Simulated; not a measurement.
# LiSi: structure types compared, part 3 of 4

Aim: relax 2 candidate structures of LiSi by the same steps and rank them by energy.

DFT PBE, scalar-relativistic, plane waves, PAW.

### 7 Coarse relaxation (candidate B)

input.yaml reads:

```yaml
crystal:
  lattice:
    - [1.8344151807, -4.8331284132, 0.0]
    - [1.8344151807, 4.8331284132, 0.0]
    - [0.0, 0.0, 3.6532349083]
  atoms:
    - { symbol: Li, position: [0.3544, 0.6456, 0.75] }
    - { symbol: Li, position: [0.6456, 0.3544, 0.25] }
    - { symbol: Si, position: [0.0776, 0.9224, 0.75] }
    - { symbol: Si, position: [0.9224, 0.0776, 0.25] }
basis:
  ecutwfc: 420
kpoints:
  mp_grid: { grid: [6, 6, 6] }
hamiltonian:
  xc: pbe
scf:
  occupations: { method: gaussian, width: 0.1 }
  lower_state_search: "off"
output:
  forces: true
  stress: true
  eigenvalues: true
relax:
  adjacent_minimum: "off"
  f_tol: 0.04
  max_steps: 70
  cell: { stress_tol: 0.4 }
```

Started as:

```bash
dft run input.yaml --threads 1 --pin off --max-ram 2560MiB --backend cpu --events-out ev --progress --plain --runs-dir out
```

What it wrote:

```text
Warning: RAYON_NUM_THREADS=1 ignored (pool sized by the plan → 1); use --threads N
Engine: dft, x86_64-unknown-linux-gnu
Pseudopotentials: kind: paw
Pseudopotential: Li, paw, valence charge 3, recommended cutoff 420 eV (normal), Li.paw
Pseudopotential: Si, paw, valence charge 4, recommended cutoff 420 eV (normal), Si.paw
Functional definition: PBE
  parameter kappa = 0.804
  parameter beta = 0.06672455060314922
  exchange = pbe_x(kappa = kappa, mu = beta*pi^2/3)
  correlation = pbe_c(beta = beta)
Crystal: 4 atoms, lattice volume = 64.779 Å³
Basis set: ecut = 420 eV, 1275 PW (Γ), exchange–correlation on 72×72×50 points (8 copies of the dense FFT grid, shifted against one another)
Bands: 11, of which v1, the nominal top of the filled ones, is band 7 counted from 1 (6 counted from 0)
Symmetry: 8 space group operations
Space group: Cmcm (ITA 63), of the structure as read, at distance tolerance 4.0e-5 Å
k-points: 52 of 216
Non-local potential: Li, projectors of the file, l = 0: 3, l = 1: 2, l = 2: 1
Non-local potential: Si, projectors of the file, l = 0: 2, l = 1: 2, l = 2: 2
PAW form: soft (Blöchl's): semilocal exchange-correlation on the pseudo side does not see the compensation charge
PAW one-centre angular grid: Li, 110 points (default); XC on 64 Gauss nodes
PAW one-centre angular grid: Si, 110 points (default); XC on 64 Gauss nodes
Initial density: superposition of atomic densities (neutral atoms: chi_scale 0, normalization atom), corrected by the library's trained network
Initial wavefunctions: pseudopotential atomic-orbital guess
Functional: x = pbe(κ = 0.804, μ = 0.2195149727645171), c = pbe(β = 0.06672455060314922)
SCF iter   1: F=—  HF=-1681.405789 eV  |F-HF|=—  |Δ(HF+E_count)|=         —  Δρ=1.91e-3  dr2=6.07e-3  ethr=1.77e-3  ⟨swp⟩=5.2  Hψ=3934  notcnv=0
preconditioner: auto → none  [insulator: Δε(μ)=0.114 eV  Ē_g=7.455 eV  σ=0.100 eV  W_gap=0.57  n_scr=8 (ndim 8)  ℏωp=14.6 eV  f_vac=0.000  D(μ)=0.68/eV (n_scr^D=2)  ε∞_Penn≈4.8]
SCF iter   2: F=—  HF=-1681.404102 eV  |F-HF|=—  |Δ(HF+E_count)|=   1.69e-3  Δρ=7.58e-4  dr2=5.37e-4  ethr=4.34e-5  ⟨swp⟩=1.5  Hψ=1032  notcnv=0
SCF iter   3: F=—  HF=-1681.404065 eV  |F-HF|=—  |Δ(HF+E_count)|=   3.72e-5  Δρ=3.34e-4  dr2=8.00e-5  ethr=3.84e-6  ⟨swp⟩=2.2  Hψ=746  notcnv=0
SCF iter   4: F=—  HF=-1681.404096 eV  |F-HF|=—  |Δ(HF+E_count)|=   3.08e-5  Δρ=5.53e-5  dr2=1.33e-6  ethr=5.71e-7  ⟨swp⟩=2.5  Hψ=823  notcnv=0
iter 5 did not close the SCF: its close was put off for the readings that it lacked (scf_convergence_deferred on its scf_iter line)
SCF iter   5: F=-1681.404097 eV  HF=-1681.404097 eV  |F-HF|=5.25e-9  |Δ(HF+E_count)|=   9.72e-7  Δρ=8.39e-6  dr2=4.52e-8  ethr=9.52e-9  ⟨swp⟩=2.1  Hψ=764  notcnv=0
SCF iter   6: F=-1681.404097 eV  HF=-1681.404097 eV  |F-HF|=4.64e-10  |Δ(HF+E_count)|=   1.72e-8  Δρ=1.34e-6  dr2=7.27e-10  ethr=3.23e-10  ⟨swp⟩=3.5  Hψ=2205  notcnv=0
SCF 1 converged in 6 iterations: F = -1681.404097 eV  dr2 = 7.27e-10
relax step   1: F+E_penalty+E_count = -1681.40409702 eV  Δ(F+E_penalty+E_count) = +0.000e0 eV  max|allowed force component| = 5.395e-1 eV/Å  Δτ_max = 0.0000 Å  P = +1.222 GPa  Ω = 64.779 Å³  (6 SCF iters, dr2 threshold 1.00e-7 eV, accepted)
Crystal: 4 atoms, lattice volume = 67.815 Å³
Basis set: ecut = 420 eV, 1313 PW (Γ), exchange–correlation on 72×72×50 points (8 copies of the dense FFT grid, shifted against one another)
Initial density: handed on by an earlier stage of this run
Initial wavefunctions: those handed on with the density
iter 1 solved again at ethr=3.42e-5 eV; its pass at ethr=3.10e-3 eV (dr2=4.79e-3 eV) is discarded
SCF iter   1: F=—  HF=-1681.439996 eV  |F-HF|=—  |Δ(HF+E_count)|=         —  Δρ=2.55e-3  dr2=4.92e-3  ethr=3.42e-5  ⟨swp⟩=1.1  Hψ=4600  notcnv=0
preconditioner: auto → none  [metal: Δε(μ)=0.070 eV  Ē_g=7.364 eV  σ=0.100 eV  W_gap=0.36  n_scr=8 (ndim 8)  ℏωp=14.3 eV  f_vac=0.000  D(μ)=0.68/eV (n_scr^D=2)]
SCF iter   2: F=—  HF=-1681.438794 eV  |F-HF|=—  |Δ(HF+E_count)|=   1.20e-3  Δρ=1.07e-3  dr2=7.05e-4  ethr=3.42e-5  ⟨swp⟩=2.0  Hψ=803  notcnv=0
SCF iter   3: F=—  HF=-1681.438720 eV  |F-HF|=—  |Δ(HF+E_count)|=   7.35e-5  Δρ=2.35e-4  dr2=6.11e-5  ethr=5.04e-6  ⟨swp⟩=2.5  Hψ=812  notcnv=0
SCF iter   4: F=—  HF=-1681.438730 eV  |F-HF|=—  |Δ(HF+E_count)|=   9.89e-6  Δρ=6.98e-5  dr2=2.56e-6  ethr=4.36e-7  ⟨swp⟩=2.0  Hψ=760  notcnv=0
SCF iter   5: F=-1681.438731 eV  HF=-1681.438731 eV  |F-HF|=1.60e-8  |Δ(HF+E_count)|=   8.48e-7  Δρ=6.87e-6  dr2=2.18e-8  ethr=2.86e-9  ⟨swp⟩=5.7  Hψ=3031  notcnv=0
SCF 2 converged in 5 iterations: F = -1681.438731 eV  dr2 = 2.18e-8
relax step   2: F+E_penalty+E_count = -1681.43873083 eV  Δ(F+E_penalty+E_count) = -3.463e-2 eV  max|allowed force component| = 2.223e-1 eV/Å  Δτ_max = 0.0450 Å  P = -0.366 GPa  Ω = 67.815 Å³  energy of the carried Pulay correction = -2.375e-4 eV  (5 SCF iters, dr2 threshold 4.00e-7 eV, accepted)
Crystal: 4 atoms, lattice volume = 67.635 Å³
Basis set: ecut = 420 eV, 1337 PW (Γ), exchange–correlation on 72×72×50 points (8 copies of the dense FFT grid, shifted against one another)
iter 1 solved again at ethr=1.09e-5 eV; its pass at ethr=3.10e-3 eV (dr2=1.53e-3 eV) is discarded
SCF iter   1: F=—  HF=-1681.464490 eV  |F-HF|=—  |Δ(HF+E_count)|=         —  Δρ=1.31e-3  dr2=1.72e-3  ethr=1.09e-5  ⟨swp⟩=1.8  Hψ=4384  notcnv=0
preconditioner: auto → none  [insulator: Δε(μ)=0.143 eV  Ē_g=7.380 eV  σ=0.100 eV  W_gap=0.68  n_scr=8 (ndim 8)  ℏωp=14.3 eV  f_vac=0.000  D(μ)=0.47/eV (n_scr^D=0)  ε∞_Penn≈4.7]
SCF iter   2: F=—  HF=-1681.463935 eV  |F-HF|=—  |Δ(HF+E_count)|=   5.55e-4  Δρ=4.70e-4  dr2=1.61e-4  ethr=1.09e-5  ⟨swp⟩=2.2  Hψ=759  notcnv=0
SCF iter   3: F=—  HF=-1681.463918 eV  |F-HF|=—  |Δ(HF+E_count)|=   1.71e-5  Δρ=8.48e-5  dr2=2.99e-6  ethr=1.15e-6  ⟨swp⟩=2.4  Hψ=823  notcnv=0
SCF iter   4: F=-1681.463919 eV  HF=-1681.463919 eV  |F-HF|=2.04e-8  |Δ(HF+E_count)|=   1.03e-6  Δρ=1.59e-5  dr2=1.71e-7  ethr=2.86e-9  ⟨swp⟩=6.1  Hψ=3125  notcnv=0
SCF 3 converged in 4 iterations: F = -1681.463919 eV  dr2 = 1.71e-7
relax step   3: F+E_penalty+E_count = -1681.46391892 eV  Δ(F+E_penalty+E_count) = -2.519e-2 eV  max|allowed force component| = 1.128e-2 eV/Å  Δτ_max = 0.0147 Å  P = -0.015 GPa  Ω = 67.635 Å³  energy of the carried Pulay correction = -2.237e-4 eV  (4 SCF iters, dr2 threshold 4.00e-7 eV, accepted)
Crystal: 4 atoms, lattice volume = 67.890 Å³
Basis set: ecut = 420 eV, 1345 PW (Γ), exchange–correlation on 72×72×50 points (8 copies of the dense FFT grid, shifted against one another)
iter 1 solved again at ethr=3.26e-6 eV; its pass at ethr=3.10e-3 eV (dr2=4.57e-4 eV) is discarded
SCF iter   1: F=—  HF=-1681.467046 eV  |F-HF|=—  |Δ(HF+E_count)|=         —  Δρ=6.54e-4  dr2=5.35e-4  ethr=3.26e-6  ⟨swp⟩=2.0  Hψ=4361  notcnv=0
preconditioner: auto → none  [metal: Δε(μ)=0.076 eV  Ē_g=7.376 eV  σ=0.100 eV  W_gap=0.37  n_scr=8 (ndim 8)  ℏωp=14.3 eV  f_vac=0.000  D(μ)=0.82/eV (n_scr^D=2)]
SCF iter   2: F=—  HF=-1681.466904 eV  |F-HF|=—  |Δ(HF+E_count)|=   1.42e-4  Δρ=2.00e-4  dr2=3.45e-5  ethr=3.26e-6  ⟨swp⟩=2.0  Hψ=782  notcnv=0
SCF iter   3: F=—  HF=-1681.466920 eV  |F-HF|=—  |Δ(HF+E_count)|=   1.57e-5  Δρ=1.09e-4  dr2=5.67e-6  ethr=2.47e-7  ⟨swp⟩=2.4  Hψ=787  notcnv=0
SCF iter   4: F=—  HF=-1681.466922 eV  |F-HF|=—  |Δ(HF+E_count)|=   2.38e-6  Δρ=4.62e-5  dr2=1.23e-6  ethr=4.05e-8  ⟨swp⟩=1.0  Hψ=572  notcnv=0
SCF iter   5: F=-1681.466923 eV  HF=-1681.466923 eV  |F-HF|=1.69e-8  |Δ(HF+E_count)|=   3.77e-7  Δρ=1.01e-5  dr2=5.48e-8  ethr=2.86e-9  ⟨swp⟩=5.0  Hψ=2939  notcnv=0
SCF 4 converged in 5 iterations: F = -1681.466923 eV  dr2 = 5.48e-8
relax step   4: F+E_penalty+E_count = -1681.46692261 eV  Δ(F+E_penalty+E_count) = -3.004e-3 eV  max|allowed force component| = 1.715e-2 eV/Å  Δτ_max = 0.0059 Å  P = +0.064 GPa  Ω = 67.890 Å³  energy of the carried Pulay correction = -2.432e-4 eV  (5 SCF iters, dr2 threshold 4.00e-7 eV, accepted)
Crystal: 4 atoms, lattice volume = 68.307 Å³
Basis set: ecut = 420 eV, 1321 PW (Γ), exchange–correlation on 72×72×50 points (8 copies of the dense FFT grid, shifted against one another)
iter 1 solved again at ethr=1.14e-5 eV; its pass at ethr=3.10e-3 eV (dr2=1.60e-3 eV) is discarded
SCF iter   1: F=—  HF=-1681.470305 eV  |F-HF|=—  |Δ(HF+E_count)|=         —  Δρ=1.12e-3  dr2=1.67e-3  ethr=1.14e-5  ⟨swp⟩=1.9  Hψ=4340  notcnv=0
preconditioner: auto → none  [metal: Δε(μ)=0.094 eV  Ē_g=7.370 eV  σ=0.100 eV  W_gap=0.49  n_scr=8 (ndim 8)  ℏωp=14.2 eV  f_vac=0.000  D(μ)=0.83/eV (n_scr^D=2)]
SCF iter   2: F=—  HF=-1681.469892 eV  |F-HF|=—  |Δ(HF+E_count)|=   4.13e-4  Δρ=3.63e-4  dr2=8.56e-5  ethr=1.14e-5  ⟨swp⟩=2.0  Hψ=755  notcnv=0
SCF iter   3: F=—  HF=-1681.469916 eV  |F-HF|=—  |Δ(HF+E_count)|=   2.36e-5  Δρ=2.00e-4  dr2=1.69e-5  ethr=6.12e-7  ⟨swp⟩=2.4  Hψ=791  notcnv=0
SCF iter   4: F=—  HF=-1681.469927 eV  |F-HF|=—  |Δ(HF+E_count)|=   1.13e-5  Δρ=5.16e-5  dr2=1.29e-6  ethr=1.21e-7  ⟨swp⟩=1.8  Hψ=741  notcnv=0
SCF iter   5: F=—  HF=-1681.469929 eV  |F-HF|=—  |Δ(HF+E_count)|=   2.23e-6  Δρ=6.37e-6  dr2=1.91e-8  ethr=9.21e-9  ⟨swp⟩=2.4  Hψ=827  notcnv=0
SCF iter   6: F=-1681.469929 eV  HF=-1681.469929 eV  |F-HF|=6.64e-11  |Δ(HF+E_count)|=   1.26e-8  Δρ=4.70e-7  dr2=9.60e-11  ethr=1.83e-11  ⟨swp⟩=4.9  Hψ=2029  notcnv=0
SCF 5 converged in 6 iterations: F = -1681.469929 eV  dr2 = 9.60e-11
relax step   5: F+E_penalty+E_count = -1681.46992928 eV  Δ(F+E_penalty+E_count) = -3.007e-3 eV  max|allowed force component| = 1.403e-2 eV/Å  Δτ_max = 0.0199 Å  P = +0.067 GPa  Ω = 68.307 Å³  energy of the carried Pulay correction = -2.750e-4 eV  (6 SCF iters, accepted)
Crystal: 4 atoms, lattice volume = 69.302 Å³
Basis set: ecut = 420 eV, 1341 PW (Γ), exchange–correlation on 72×72×50 points (8 copies of the dense FFT grid, shifted against one another)
iter 1 solved again at ethr=8.17e-5 eV; its pass at ethr=3.10e-3 eV (dr2=1.14e-2 eV) is discarded
SCF iter   1: F=—  HF=-1681.461866 eV  |F-HF|=—  |Δ(HF+E_count)|=         —  Δρ=2.88e-3  dr2=1.15e-2  ethr=8.17e-5  ⟨swp⟩=1.0  Hψ=4565  notcnv=0
preconditioner: auto → none  [metal: Δε(μ)=0.024 eV  Ē_g=7.364 eV  σ=0.100 eV  W_gap=0.13  n_scr=8 (ndim 8)  ℏωp=14.1 eV  f_vac=0.000  D(μ)=2.32/eV (n_scr^D=20)]
SCF iter   2: F=—  HF=-1681.459399 eV  |F-HF|=—  |Δ(HF+E_count)|=   2.47e-3  Δρ=9.86e-4  dr2=8.36e-4  ethr=8.17e-5  ⟨swp⟩=2.0  Hψ=759  notcnv=0
SCF iter   3: F=—  HF=-1681.459443 eV  |F-HF|=—  |Δ(HF+E_count)|=   4.39e-5  Δρ=5.70e-4  dr2=1.34e-4  ethr=5.97e-6  ⟨swp⟩=2.4  Hψ=799  notcnv=0
SCF iter   4: F=—  HF=-1681.459551 eV  |F-HF|=—  |Δ(HF+E_count)|=   1.08e-4  Δρ=5.95e-5  dr2=1.95e-6  ethr=9.60e-7  ⟨swp⟩=2.3  Hψ=816  notcnv=0
SCF iter   5: F=—  HF=-1681.459526 eV  |F-HF|=—  |Δ(HF+E_count)|=   2.53e-5  Δρ=9.45e-6  dr2=4.66e-8  ethr=1.39e-8  ⟨swp⟩=2.0  Hψ=916  notcnv=0
SCF iter   6: F=-1681.459526 eV  HF=-1681.459526 eV  |F-HF|=6.00e-10  |Δ(HF+E_count)|=   1.34e-8  Δρ=1.01e-6  dr2=1.15e-9  ethr=1.83e-11  ⟨swp⟩=6.0  Hψ=2925  notcnv=0
SCF 6 converged in 6 iterations: F = -1681.459526 eV  dr2 = 1.15e-9
relax step   6: F+E_penalty+E_count = -1681.45952593 eV  Δ(F+E_penalty+E_count) = +1.040e-2 eV  max|allowed force component| = 1.592e-2 eV/Å  Δτ_max = 0.0568 Å  P = +0.088 GPa  Ω = 69.302 Å³  energy of the carried Pulay correction = -3.498e-4 eV  (6 SCF iters, rejected (line search))
Crystal: 4 atoms, lattice volume = 68.631 Å³
iter 1 solved again at ethr=5.38e-5 eV; its pass at ethr=3.10e-3 eV (dr2=7.53e-3 eV) is discarded
SCF iter   1: F=—  HF=-1681.472704 eV  |F-HF|=—  |Δ(HF+E_count)|=         —  Δρ=2.27e-3  dr2=7.59e-3  ethr=5.38e-5  ⟨swp⟩=1.0  Hψ=4536  notcnv=0
preconditioner: auto → none  [insulator: Δε(μ)=0.160 eV  Ē_g=7.348 eV  σ=0.100 eV  W_gap=0.72  n_scr=8 (ndim 8)  ℏωp=14.2 eV  f_vac=0.000  D(μ)=0.78/eV (n_scr^D=2)  ε∞_Penn≈4.7]
SCF iter   2: F=—  HF=-1681.470693 eV  |F-HF|=—  |Δ(HF+E_count)|=   2.01e-3  Δρ=7.29e-4  dr2=3.45e-4  ethr=5.38e-5  ⟨swp⟩=2.0  Hψ=756  notcnv=0
SCF iter   3: F=—  HF=-1681.470760 eV  |F-HF|=—  |Δ(HF+E_count)|=   6.66e-5  Δρ=4.07e-4  dr2=6.45e-5  ethr=2.46e-6  ⟨swp⟩=2.4  Hψ=781  notcnv=0
SCF iter   4: F=—  HF=-1681.470814 eV  |F-HF|=—  |Δ(HF+E_count)|=   5.44e-5  Δρ=7.58e-5  dr2=2.56e-6  ethr=4.61e-7  ⟨swp⟩=2.1  Hψ=800  notcnv=0
SCF iter   5: F=—  HF=-1681.470817 eV  |F-HF|=—  |Δ(HF+E_count)|=   2.92e-6  Δρ=7.12e-6  dr2=2.42e-8  ethr=1.83e-8  ⟨swp⟩=2.6  Hψ=922  notcnv=0
SCF iter   6: F=—  HF=-1681.470817 eV  |F-HF|=—  |Δ(HF+E_count)|=   3.68e-7  Δρ=7.73e-7  dr2=5.68e-10  ethr=1.83e-11  ⟨swp⟩=5.6  Hψ=2584  notcnv=0
SCF iter   7: F=-1681.470817 eV  HF=-1681.470817 eV  |F-HF|=2.27e-12  |Δ(HF+E_count)|=  1.31e-10  Δρ=1.27e-7  dr2=9.60e-12  ethr=4.06e-12  ⟨swp⟩=2.2  Hψ=1935  notcnv=0
SCF 7 converged in 7 iterations: F = -1681.470817 eV  dr2 = 9.60e-12
relax step   7: F+E_penalty+E_count = -1681.47081739 eV  Δ(F+E_penalty+E_count) = -8.881e-4 eV  max|allowed force component| = 1.450e-2 eV/Å  Δτ_max = 0.0117 Å  P = +0.006 GPa  Ω = 68.631 Å³  energy of the carried Pulay correction = -2.995e-4 eV  (7 SCF iters, accepted)
Initial wavefunctions: pseudopotential atomic-orbital guess (no wavefunctions were taken with the density)
iter 1 solved again at ethr=8.11e-8 eV; its pass at ethr=3.10e-3 eV (dr2=1.14e-5 eV) is discarded
SCF iter   1: F=—  HF=-1681.471394 eV  |F-HF|=—  |Δ(HF+E_count)|=         —  Δρ=1.87e-4  dr2=6.80e-7  ethr=8.11e-8  ⟨swp⟩=2.8  Hψ=5422  notcnv=0
preconditioner: auto → none  [insulator: Δε(μ)=0.144 eV  Ē_g=7.357 eV  σ=0.100 eV  W_gap=0.67  n_scr=8 (ndim 8)  ℏωp=14.2 eV  f_vac=0.000  D(μ)=0.94/eV (n_scr^D=2)  ε∞_Penn≈4.7]
SCF iter   2: F=—  HF=-1681.471564 eV  |F-HF|=—  |Δ(HF+E_count)|=   1.71e-4  Δρ=9.35e-5  dr2=1.70e-7  ethr=4.86e-9  ⟨swp⟩=2.0  Hψ=924  notcnv=0
SCF iter   3: F=-1681.471622 eV  HF=-1681.471621 eV  |F-HF|=2.10e-8  |Δ(HF+E_count)|=   5.72e-5  Δρ=2.40e-6  dr2=1.65e-9  ethr=1.83e-11  ⟨swp⟩=4.0  Hψ=2918  notcnv=0
SCF 8 converged in 3 iterations: F = -1681.471622 eV  dr2 = 1.65e-9
relax step   8: F+E_penalty+E_count = -1681.47162152 eV  Δ(F+E_penalty+E_count) = -8.041e-4 eV  max|allowed force component| = 1.424e-2 eV/Å  Δτ_max = 0.0000 Å  P = +0.024 GPa  Ω = 68.631 Å³  stress off target by 1.30e-1 GPa  SCF on the basis re-selected at this cell (its energy is not comparable with the rows above)  (3 SCF iters)
basis re-selected at this cell: Δ(F+E_penalty+E_count) = -8.041e-4 eV, ΔP = +0.018 GPa vs the last step (what re-selecting the basis moved, of the pressure what is left beyond the Pulay correction that the steps carried, after the strain that the cell walked since its last selection, with what the two solves' SCF thresholds leave and, on support functions, any second-order correction that the steps lacked; it is no measure of the basis error at this ecutwfc). This SCF's stress stands 1.30e-1 GPa from its target on what of the cell is left free (relax.cell.stress_tol is 4.00e-1 GPa) and its largest allowed force component is 1.42e-2 eV/Å (relax.f_tol is 4.00e-2 eV/Å): within both
SCF converged after 3 iterations
Free energy (F): -1681.471622 eV
Harris-Foulkes:  -1681.471621 eV  (|F-HF|=2.10e-8)
Internal energy: -1681.466907 eV  (E = F + TS)
E sigma→0 (E₀):  -1681.469264 eV
Entropy (-TS):   -0.004714 eV (-1.179 meV/atom)
Fermi energy:    4.251499 eV
--- Per-component energies (eV) ---
  E_band       = -163.237553
  E_kinetic    = 122.305556
  E_local      = -290.650234  (includes V_loc(G=0)·N_el)
  E_nonlocal   = -14.107024
  E_hartree    = 84.711904
  E_xc         = -131.202567
  E_vxc        = -120.239074  (∫ρ·V_xc dr)
  E_paw        = -1067.162244  (= ΣΔE_a)
  E_vpaw       = -29.970475  (= ΣTr[D̂ρ^β])
  E_aug_tail   = 0.000029  (compensation charges beyond the density's cutoff)
  E_ewald      = -385.362326
  E_smearing   = -0.004714  (= −TS)
  E_closure    = 0.000000  (closes the sum)
  Σ components = -1681.471622   (vs F -1681.471622, Δ=0.00e0)
--- Forces (eV/Å), atoms counted from 1 ---
  atom   1  Li     0.00000000    -0.00014333     0.00000000
  atom   2  Li     0.00000000     0.00014333     0.00000000
  atom   3  Si     0.00000000    -0.01423988     0.00000000
  atom   4  Si     0.00000000     0.01423988     0.00000000
  max |Σ_I F_I| component: 0.00e0 eV/Å
--- Stress (GPa, compression-positive) ---
       -0.063387       0.000000       0.000000
        0.000000       0.003866       0.000000
        0.000000       0.000000       0.130316
  P = ⅓ Tr σ = 0.0236 GPa (0.236 kbar)
--- Band table (eV; the first three rows and the last of 52) ---
  k-point 0: bands = ["-41.4722", "-41.4648", "-5.9659", "0.5073", "2.1044", "2.8589", "3.4415", "6.2649", "6.5419", "7.2811", "9.6552"]
  k-point 1: bands = ["-41.4716", "-41.4652", "-5.6916", "0.0310", "1.9491", "2.2951", "3.7115", "6.7488", "7.3286", "8.2838", "8.5571"]
  k-point 2: bands = ["-41.4699", "-41.4662", "-4.8744", "-1.7565", "2.1203", "2.7265", "4.5108", "6.5037", "6.9373", "7.4432", "8.2894"]
  k-point 51: bands = ["-41.4678", "-41.4678", "-3.3168", "-3.3168", "1.2183", "1.2183", "5.3649", "5.3649", "8.9499", "8.9499", "10.5978"]
--- Relaxed structure (7 steps of the walk, 6 accepted, 1 SCFs on fresh bases) ---
  F+E_penalty+E_count = -1681.47162152 eV   max|allowed force component| = 1.424e-2 eV/Å   (the final SCF, on the basis selected at the relaxed cell)
  cell:  # Å, volume = 68.6311 Å³
    - [1.974189216601133, -4.697976931791598, 0.0]
    - [1.974189216601133, 4.697976931791598, 0.0]
    - [0.0, 0.0, 3.6999109403287456]
  atoms:
    - { symbol: Li, position: [0.35874568919556404, 0.6412543108044362, 0.75] }
    - { symbol: Li, position: [0.6412543108044362, 0.35874568919556404, 0.25] }
    - { symbol: Si, position: [0.0758261464704364, 0.9241738535295638, 0.75] }
    - { symbol: Si, position: [0.9241738535295638, 0.0758261464704364, 0.25] }
```

Wall time 29 s (1 thread of Intel Xeon Platinum 8259CL at 2.50GHz (Skylake/Cascade Lake), shared host); peak memory 0.41 GiB.

The steps of the relaxation:

```csv
step,E - E(step 1) (eV/cell),largest force component (eV/Å),pressure (GPa),volume (Å³)
1,0.0000,0.5395,1.22,64.78
2,-0.0346,0.2223,-0.37,67.82
3,-0.0598,0.0113,-0.02,67.63
4,-0.0628,0.0172,0.06,67.89
5,-0.0658,0.0140,0.07,68.31
6,-0.0554,0.0159,0.09,69.30
7,-0.0667,0.0145,0.01,68.63
8,-0.0675,0.0142,0.02,68.63
```

Step 1 is the start. Step 8 repeats the geometry before it on a plane-wave basis chosen anew for that cell, so its energy need not be comparable with the rows above. Step 6 was tried and not accepted.

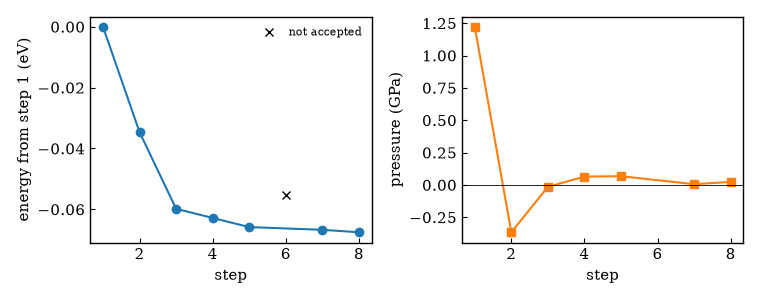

Energy and pressure along the relaxation.

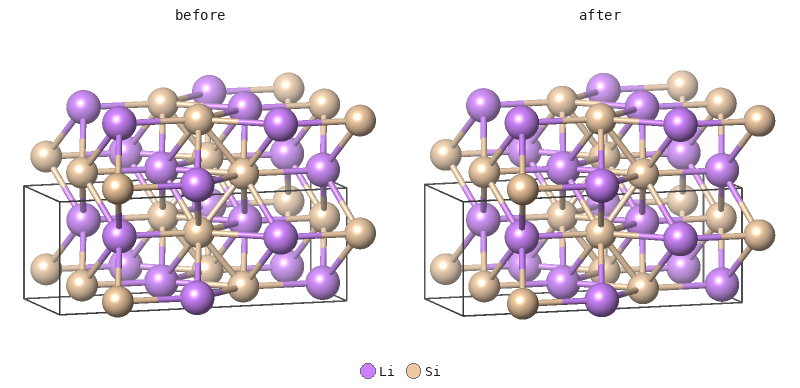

Before and after, at one scale.

Lengths and angles in the start's conventional setting:

|  | before | after | change |
| --- | --- | --- | --- |
| a (Å) | 3.669 | 3.948 | +7.6 % |
| b (Å) | 9.666 | 9.396 | -2.8 % |
| c (Å) | 3.653 | 3.700 | +1.3 % |
| volume (Å³/atom) | 16.19 | 17.16 | +5.9 % |
| shortest distance (Å) | 2.364 | 2.335 | -1.2 % |
| space group (0.01 Å) | Cmcm | Cmcm | same |

The run keeps the 8 symmetry operations of the start, so it could not have lowered the symmetry.

[end of part 3 of 4]
